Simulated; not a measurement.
# ZnCl3: from a guess to a relaxed structure

Where does this trial cell of ZnCl3 go when cell and atoms are let free?

Program: an electronic-structure code. Level of theory: DFT PBE, scalar-relativistic, plane waves, PAW. These are calculated values, not measurements.

### Step 1. The structure to begin with

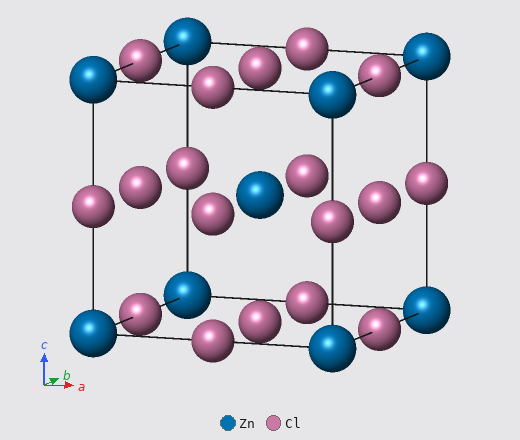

Start, viewed slightly off an axis; zinc blue, chlorine pink. Atoms on the faces are drawn again on the opposite ones. The cell drawn here is the conventional one.

Coordinates:

```
CELL_PARAMETERS angstrom
-2.89525 2.89525 2.89525
2.89525 -2.89525 2.89525
2.89525 2.89525 -2.89525
ATOMIC_POSITIONS crystal
Zn 0.00000 0.00000 0.00000
Cl 0.00000 0.50000 0.50000
Cl 0.50000 0.00000 0.50000
Cl 0.50000 0.50000 0.00000
```

A structure generator made this guess: random cell by space group and Wyckoff sites (Im-3m, No. 229). The dimensions are guesses.

### Step 2. Probe: one point on a coarse mesh

input.yaml

```yaml
crystal:
  lattice:
    - [-2.89525439, 2.89525439, 2.89525439]
    - [2.89525439, -2.89525439, 2.89525439]
    - [2.89525439, 2.89525439, -2.89525439]
  atoms:
    - { symbol: Zn, position: [0.0, 0.0, 0.0] }
    - { symbol: Cl, position: [0.0, 0.5, 0.5] }
    - { symbol: Cl, position: [0.5, 0.0, 0.5] }
    - { symbol: Cl, position: [0.5, 0.5, 0.0] }
basis:
  ecutwfc: 420
kpoints:
  mp_grid: { grid: [4, 4, 4] }
hamiltonian:
  xc: pbe
scf:
  occupations: { method: gaussian, width: 0.1 }
  lower_state_search: "off"
output:
  forces: true
  stress: true
  eigenvalues: true
```

Command:

```sh
$ dft run input.yaml --threads 1 --pin off --max-ram 2560MiB --backend cpu --events-out ev --progress --plain --runs-dir out
```

Output (excerpt; [...] marks lines left out):

```text
Warning: RAYON_NUM_THREADS=1 ignored (pool sized by the plan → 1); use --threads N
[...]
Pseudopotentials: kind: paw
Pseudopotential: Zn, paw, valence charge 12, recommended cutoff 420 eV (normal), Zn.paw
Pseudopotential: Cl, paw, valence charge 7, recommended cutoff 420 eV (normal), Cl.paw
Functional definition: PBE
[...]
Crystal: 4 atoms, lattice volume = 97.078 Å³
Basis set: ecut = 420 eV, 1865 PW (Γ), exchange–correlation on 72×72×72 points (8 copies of the dense FFT grid, shifted against one another)
Bands: 21, of which v1, the nominal top of the filled ones, is band 17 counted from 1 (16 counted from 0)
Symmetry: 48 space group operations
Space group: Im-3m (ITA 229), of the structure as read, at distance tolerance 4.6e-5 Å
k-points: 8 of 64
[...]
SCF iter   1: F=—  HF=-6557.364601 eV  |F-HF|=—  |Δ(HF+E_count)|=         —  Δρ=8.17e-3  dr2=1.42e-1  ethr=1.77e-3  ⟨swp⟩=7.4  Hψ=840  notcnv=0
[...]
SCF iter   7: F=-6557.342482 eV  HF=-6557.342482 eV  |F-HF|=6.46e-8  |Δ(HF+E_count)|=   6.07e-7  Δρ=5.78e-6  dr2=4.11e-8  ethr=3.03e-10  ⟨swp⟩=4.9  Hψ=825  notcnv=0
[...]
SCF converged after 7 iterations
Free energy (F): -6557.342482 eV
[...]
E sigma→0 (E₀):  -6557.325143 eV
Entropy (-TS):   -0.034678 eV (-8.670 meV/atom)
Fermi energy:    3.515161 eV
[...]
--- Forces (eV/Å), atoms counted from 1 ---
  atom   1  Zn     0.00000000    -0.00000000    -0.00000000
  atom   2  Cl     0.00000000    -0.00000000    -0.00000000
  atom   3  Cl     0.00000000     0.00000000     0.00000000
  atom   4  Cl     0.00000000     0.00000000    -0.00000000
[...]
--- Stress (GPa, compression-positive) ---
       -2.764949       0.000000      -0.000000
        0.000000      -2.764949      -0.000000
       -0.000000      -0.000000      -2.764949
  P = ⅓ Tr σ = -2.7649 GPa (-27.649 kbar)
--- Band table (eV; the first three rows and the last of 8) ---
  k-point 0: bands = ["-12.0252", "-10.4068", "-10.4068", "-3.3897", "-3.3897", "-3.3897", "-3.3629", "-3.3629", "-0.5780", "-0.5780", "-0.5780", "0.3426", "0.3426", "0.3426", "2.0554", "3.5550", "3.5550", "3.5550", "9.5350", "9.5350", "9.5350"]
[...]
```

It took 1.1 s on 1 thread of Arm Neoverse V2, shared host; peak memory 0.32 GiB.

From the probe: pressure -2.8 GPa, largest force 0.00 eV/Å, gap on this mesh none (metal). A guess like this is first relaxed loosely on the coarse mesh.

### Step 3. Rough relaxation on the coarse mesh

input.yaml: that of step 2 with these lines changed.

```diff
@@ -23 +23,6 @@
   eigenvalues: true
+relax:
+  adjacent_minimum: "off"
+  f_tol: 0.04
+  max_steps: 70
+  cell: { stress_tol: 0.4 }
```

Command:

```sh
$ dft run input.yaml --threads 1 --pin off --max-ram 2560MiB --backend cpu --events-out ev --progress --plain --runs-dir out
```

Output (excerpt; [...] marks lines left out):

```text
Warning: RAYON_NUM_THREADS=1 ignored (pool sized by the plan → 1); use --threads N
[...]
[... 4 set-up lines as earlier in the session ...]
[...]
Crystal: 4 atoms, lattice volume = 97.078 Å³
Basis set: ecut = 420 eV, 1865 PW (Γ), exchange–correlation on 72×72×72 points (8 copies of the dense FFT grid, shifted against one another)
Bands: 21, of which v1, the nominal top of the filled ones, is band 17 counted from 1 (16 counted from 0)
[... 2 set-up lines as earlier in the session ...]
k-points: 8 of 64
[...]
SCF iter   1: F=—  HF=-6557.364600 eV  |F-HF|=—  |Δ(HF+E_count)|=         —  Δρ=8.17e-3  dr2=1.42e-1  ethr=1.77e-3  ⟨swp⟩=7.4  Hψ=840  notcnv=0
[...]
  P = ⅓ Tr σ = -0.3009 GPa (-3.009 kbar)
--- Band table (eV; the first three rows and the last of 8) ---
  k-point 0: bands = ["-11.5526", "-9.6069", "-9.6069", "-2.4707", "-2.4707", "-2.4707", "-2.4322", "-2.4322", "-0.0758", "-0.0758", "-0.0758", "0.9829", "0.9829", "0.9829", "3.0058", "4.5983", "4.5983", "4.5983", "10.1614", "10.1614", "10.1614"]
[...]
--- Relaxed structure (2 steps of the walk, 2 accepted, 1 SCFs on fresh bases) ---
  F+E_penalty+E_count = -6557.42028330 eV   max|allowed force component| = 3.649e-30 eV/Å   (the final SCF, on the basis selected at the relaxed cell)
  cell:  # Å, volume = 89.4632 Å³
    - [-2.8174844968569768, 2.8174844968569768, 2.8174844968569768]
    - [2.8174844968569768, -2.8174844968569768, 2.8174844968569768]
    - [2.8174844968569768, 2.8174844968569768, -2.8174844968569768]
  atoms:
    - { symbol: Zn, position: [8.425896084697756e-34, -1.1945925041133985e-33, -8.89708106311835e-34] }
    - { symbol: Cl, position: [1.7922377753812556e-36, 0.5, 0.5] }
    - { symbol: Cl, position: [0.5, 3.20194383107488e-34, 0.5] }
    - { symbol: Cl, position: [0.5, 0.5, 4.693417373427377e-34] }
```

Run time: 3.4 s. Hardware: 1 thread of Arm Neoverse V2, shared host; peak memory 0.33 GiB.

The steps of the relaxation:

```csv
step,E - E(step 1) (eV/cell),largest force component (eV/Å),pressure (GPa),volume (Å³)
1,0.0000,0.0000,-2.76,97.08
2,-0.0787,0.0000,-0.30,89.46
3,-0.0778,0.0000,-0.30,89.46
```

Step 1 is the start. Step 3 repeats the geometry before it on a plane-wave basis chosen anew for that cell, so its energy need not be comparable with the rows above.

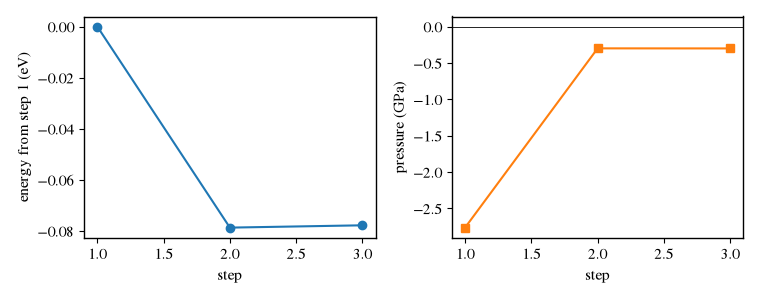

Energy and pressure along the relaxation.

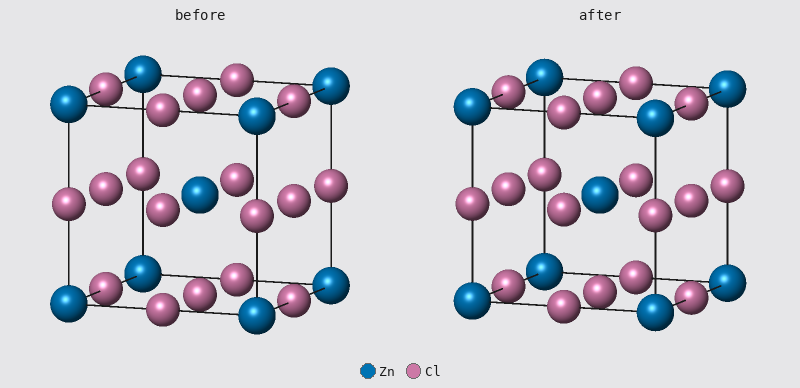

The structure before (left) and after (right) the relaxation, drawn at the same scale. The change is too small to see at this scale.

Lengths and angles in the start's conventional setting:

|  | before | after | change |
| --- | --- | --- | --- |
| a (Å) | 5.791 | 5.635 | -2.7 % |
| b (Å) | 5.791 | 5.635 | -2.7 % |
| c (Å) | 5.791 | 5.635 | -2.7 % |
| volume (Å³/atom) | 24.27 | 22.37 | -7.8 % |
| shortest distance (Å) | 2.895 | 2.817 | -2.7 % |
| space group (0.01 Å) | Im-3m | Im-3m | same |

The run keeps the 48 symmetry operations of the start, so it could not have lowered the symmetry.

### Step 4. Full relaxation

The end of the coarse run is made exact in the group found at a tolerance of 0.06 Å and reduced to its primitive cell.

input.yaml

```yaml
crystal:
  lattice:
    - [-2.8174844969, 2.8174844969, 2.8174844969]
    - [2.8174844969, -2.8174844969, 2.8174844969]
    - [2.8174844969, 2.8174844969, -2.8174844969]
  atoms:
    - { symbol: Zn, position: [0.0, 0.0, 0.0] }
    - { symbol: Cl, position: [0.0, 0.5, 0.5] }
    - { symbol: Cl, position: [0.5, 0.0, 0.5] }
    - { symbol: Cl, position: [0.5, 0.5, 0.0] }
basis:
  ecutwfc: 420
kpoints:
  mp_grid: { grid: [12, 12, 12] }
hamiltonian:
  xc: pbe
scf:
  occupations: { method: gaussian, width: 0.1 }
output:
  forces: true
  stress: true
  eigenvalues: true
  write_density: true
  write_potential: true
  elf: true
  volumetric_format: npy
relax:
  adjacent_minimum: "off"
  f_tol: 0.01
  max_steps: 80
  cell: { stress_tol: 0.05 }
```

Command:

```sh
$ dft run input.yaml --threads 1 --pin off --max-ram 2560MiB --backend cpu --events-out ev --progress --plain --runs-dir out
```

Output (excerpt; [...] marks lines left out):

```text
Warning: RAYON_NUM_THREADS=1 ignored (pool sized by the plan → 1); use --threads N
[...]
[... 4 set-up lines as earlier in the session ...]
[...]
Crystal: 4 atoms, lattice volume = 89.463 Å³
Basis set: ecut = 420 eV, 1745 PW (Γ), exchange–correlation on 72×72×72 points (8 copies of the dense FFT grid, shifted against one another)
Bands: 21, of which v1, the nominal top of the filled ones, is band 17 counted from 1 (16 counted from 0)
[... 1 set-up line as earlier in the session ...]
Space group: Im-3m (ITA 229), of the structure as read, at distance tolerance 4.5e-5 Å
k-points: 72 of 1728
[...]
SCF iter   1: F=—  HF=-6557.395583 eV  |F-HF|=—  |Δ(HF+E_count)|=         —  Δρ=4.54e-3  dr2=3.63e-2  ethr=1.77e-3  ⟨swp⟩=6.6  Hψ=7288  notcnv=0
[...]
--- Band table (eV; the first three rows and the last of 72) ---
  k-point 0: bands = ["-11.5349", "-9.5777", "-9.5777", "-2.4329", "-2.4329", "-2.4329", "-2.3939", "-2.3939", "-0.0574", "-0.0574", "-0.0574", "1.0056", "1.0056", "1.0056", "3.0415", "4.6353", "4.6353", "4.6353", "10.1844", "10.1844", "10.1844"]
[...]
--- Relaxed structure (2 steps of the walk, 2 accepted, 1 SCFs on fresh bases) ---
  F+E_penalty+E_count = -6557.38672701 eV   max|allowed force component| = 4.264e-30 eV/Å   (the final SCF, on the basis selected at the relaxed cell)
  cell:  # Å, volume = 89.2322 Å³
    - [-2.8150573263147205, 2.8150573263147205, 2.8150573263147205]
    - [2.8150573263147205, -2.8150573263147205, 2.8150573263147205]
    - [2.8150573263147205, 2.8150573263147205, -2.8150573263147205]
  atoms:
    - { symbol: Zn, position: [4.797962526264116e-38, -1.7383922196609118e-37, -1.202967416005351e-37] }
    - { symbol: Cl, position: [-1.8395966072995478e-36, 0.5, 0.5] }
    - { symbol: Cl, position: [0.5, -1.967162824423702e-35, 0.5] }
    - { symbol: Cl, position: [0.5, 0.5, -2.1416656314787016e-35] }
```

Wall time 20 s (1 thread of Arm Neoverse V2, shared host); peak memory 0.43 GiB.

Relaxation path:

| step | energy from step 1 (eV/cell) | largest force component (eV/Å) | pressure (GPa) | volume (Å³) |
| --- | --- | --- | --- | --- |
| 1 | 0.0000 | 0.0000 | -0.09 | 89.46 |
| 2 | -0.0001 | 0.0000 | 0.01 | 89.23 |
| 3 | -0.0001 | 0.0000 | 0.01 | 89.23 |

Step 1 is the start. Step 3 repeats the geometry before it on a plane-wave basis chosen anew for that cell, so its energy need not be comparable with the rows above.

Lengths and angles in the start's conventional setting:

|  | before | after | change |
| --- | --- | --- | --- |
| a (Å) | 5.635 | 5.630 | -0.1 % |
| b (Å) | 5.635 | 5.630 | -0.1 % |
| c (Å) | 5.635 | 5.630 | -0.1 % |
| volume (Å³/atom) | 22.37 | 22.31 | -0.3 % |
| shortest distance (Å) | 2.817 | 2.815 | -0.1 % |
| space group (0.01 Å) | Im-3m | Im-3m | same |

Forces and stress were held to the start's 48 operations: a distortion of lower symmetry was not tested.

Axes a, b and c in the maps are those of this run's conventional cell (a, b, c = 5.630, 5.630, 5.630 Å).

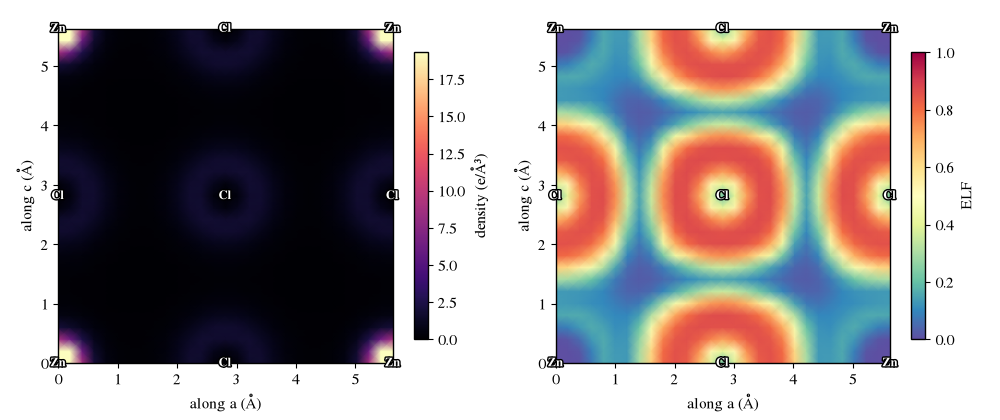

Density (left) and ELF (right) in a lattice plane of the grid's cell (edges 5.63 and 5.63 Å, at 0.000 of the third edge), which holds Zn and Cl. Only atoms in the plane are labelled; the density scale stops at 19.31 e/Å³. Both are smooth fields of the valence electrons: close to the nuclei they are not physical.

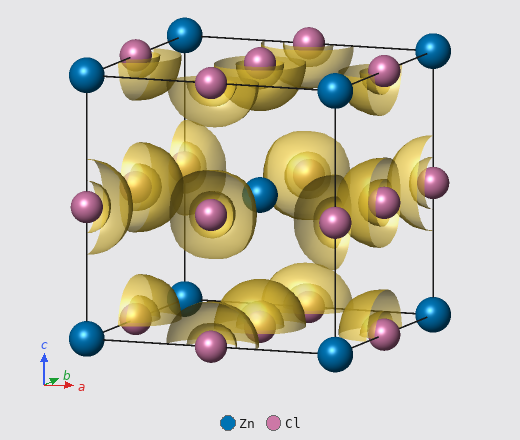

Surface of ELF = 0.81, drawn in one cell.

Maxima of ELF outside the ion cores: 0.87 in the shell around Cl, 0.7 Å from Cl.

### Step 5. A run with other settings

input.yaml: that of step 4 with these lines changed.

```diff
@@ -11,3 +11,3 @@
 basis:
-  ecutwfc: 420
+  ecutwfc: "400 K"
 kpoints:
@@ -18,10 +18,7 @@
   occupations: { method: gaussian, width: 0.1 }
+  max_iter: 75
 output:
   forces: true
+  eigenvalues: true
   stress: true
-  eigenvalues: true
-  write_density: true
-  write_potential: true
-  elf: true
-  volumetric_format: npy
 relax:
```

Command:

```sh
$ dft run input.yaml --threads 1 --pin off --max-ram 2560MiB --backend cpu --events-out ev --progress --plain --runs-dir out
```

Output:

```text
Error: inconsistent input (basis.ecutwfc, kpoints): the smallest per-k basis holds n_pw = 0 plane waves (k-point 1, counted from 0 among those solved) but the deck needs at least 18 band(s) per channel, and no run solves more bands than the smallest per-k basis has plane waves; raise basis.ecutwfc until the smallest per-k basis, which caps the automatic band count, holds at least 18 plane waves
```

Run time: 0.05 s. Hardware: 1 thread of Arm Neoverse V2, shared host; peak memory 0.074 GiB.

### Step 6. What went wrong

The program refused the input before any cycle. The line that matters: «inconsistent input (basis.ecutwfc, kpoints): the smallest per-k basis holds n_pw = 0 plane waves (k-point 1, counted from 0 among those solved) but the deck needs at least 18 band(s) per channel ...»

In the input, basis.ecutwfc is 400 K. The trouble is the unit typed with the number. At this value the smallest basis holds 0 plane waves, fewer than the 18 bands to be solved.

Remedy: set basis.ecutwfc to 420.

### Step 7. What came out

| quantity | value |
| --- | --- |
| symmetry at the end (tolerance 0.05 Å) | space group Im-3m (No. 229) |
| conventional cell | a = 5.630 Å, b = 5.630 Å, c = 5.630 Å, α = 90.00°, β = 90.00°, γ = 90.00° |
| volume | 22.31 Å³/atom |
| energy over the elements (uncorrected; H, N, O, F and Cl as molecules) | 0.00 eV/atom |
| gap on the mesh | none (metal) |

In words: The space group Im-3m (No. 229) is kept, and the volume per atom shrinks by 8.1 % from the first guess. The formation energy of this structure is too near zero to say whether it is bound against the elements. No finished test with a distortion of lower symmetry is shown, so the end may be a saddle point. The final runs have no spin polarisation, so no magnetic state was tried and one may lie lower.
